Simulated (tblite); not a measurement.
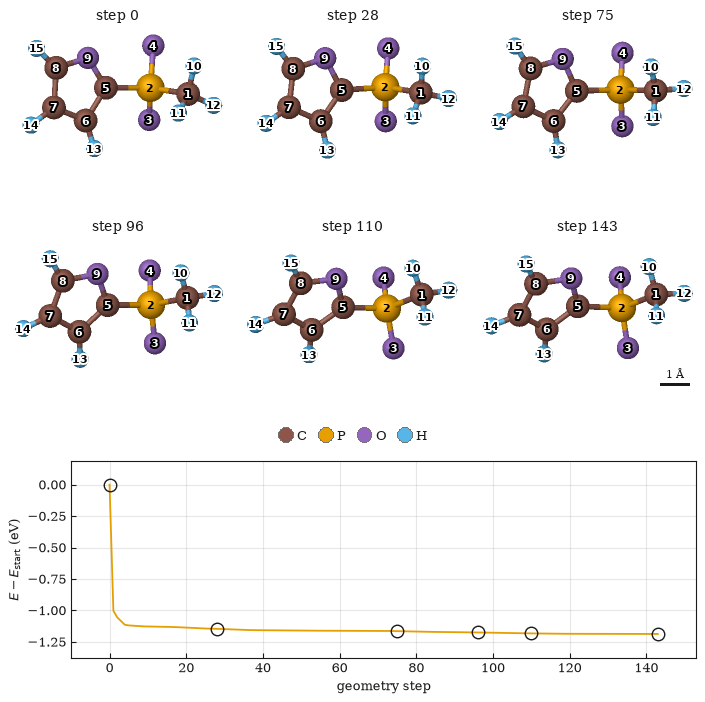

Frames of a relaxation of C5H6O3P (charge −1), marked on the history of the run. Style: ball-and-stick. Shown at a tilt.

Method: tblite, GFN2-xTB geometry optimisation, gas phase. 

Describe the path.

The energy falls by 1.187 eV in 143 geometry steps. H13 moves most after the best rigid fit: 1.08 Å. Largest moves by element: H 1.08 Å, O 0.82 Å, C 0.51 Å, P 0.33 Å. Among the contacts that change: P2–O4 1.696 → 1.490 Å, C1–P2 1.805 → 1.859 Å, C5–O9 1.299 → 1.347 Å, C7–C8 1.396 → 1.360 Å. Among the angles between lasting bonds that change: C1–P2–C5 107.1° → 98.2°, O3–P2–O4 110.8° → 119.3°, O9–C8–H15 125.5° → 117.3°. Groups turn about P2–C5 by about 55°, C1–P2 by about 25°. From step 0 to 28: H12 moves most (0.26 Å), energy −1.147 eV. From step 28 to 75: H12 moves most (0.35 Å), energy −0.018 eV. From step 75 to 96: H13 moves most (0.40 Å), energy −0.011 eV. From step 96 to 110: H13 moves most (0.39 Å), energy −0.007 eV. From step 110 to 143: H11 moves most (0.14 Å), energy −0.004 eV.

| step | E − E(0), eV |
| --- | --- |
| 0 | 0.0000 |
| 1 | -1.0031 |
| 2 | -1.0555 |
| 3 | -1.0845 |
| 4 | -1.1145 |
| 5 | -1.1194 |
| 6 | -1.1215 |
| 7 | -1.1238 |
| 8 | -1.1259 |
| 9 | -1.1273 |
| 10 | -1.1281 |
| 17 | -1.1326 |
| 24 | -1.1429 |
| 31 | -1.1501 |
| 38 | -1.1572 |
| 45 | -1.1594 |
| 52 | -1.1613 |
| 59 | -1.1619 |
| 66 | -1.1625 |
| 73 | -1.1638 |
| 80 | -1.1682 |
| 87 | -1.1722 |
| 94 | -1.1744 |
| 101 | -1.1782 |
| 108 | -1.1821 |
| 115 | -1.1855 |
| 122 | -1.1862 |
| 129 | -1.1866 |
| 136 | -1.1870 |
| 143 | -1.1873 |

Time and hardware: the GFN2-xTB geometry optimisation behind this (15 atoms in its input) took 0.99 s (wall time) on one thread of Arm Neoverse V1, with a peak memory of 0.18 GiB. The host was shared with other jobs.
